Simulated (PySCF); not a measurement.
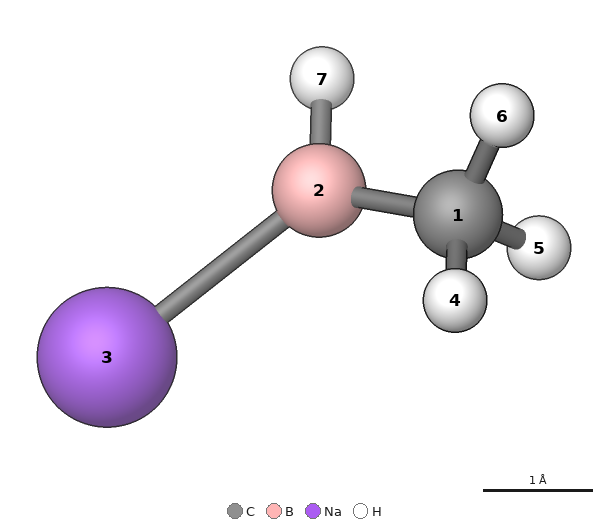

Orthographic view with a scale bar. Computed geometry: PBE0-D4/def2-TZVP optimisation. No frequency run is at hand to confirm it as a minimum.

Give an XYZ file in the frame of the picture: x to the right, y up, z towards the viewer, origin at the mean of the atomic positions.

```xyz
7
CH4BNa
C    0.66   0.00   0.45
B   -0.62   0.23  -0.42
Na  -2.58  -1.31  -0.74
H    0.64  -0.79   1.19
H    1.41  -0.30  -0.31
H    1.07   0.92   0.89
H   -0.59   1.26  -1.06
```

Cost: the PBE0-D4/def2-TZVP relaxation behind this (7 atoms in its input) took 2.6 min (wall time) on 2 threads of Arm Neoverse V1. The host was shared, so the time is rough.
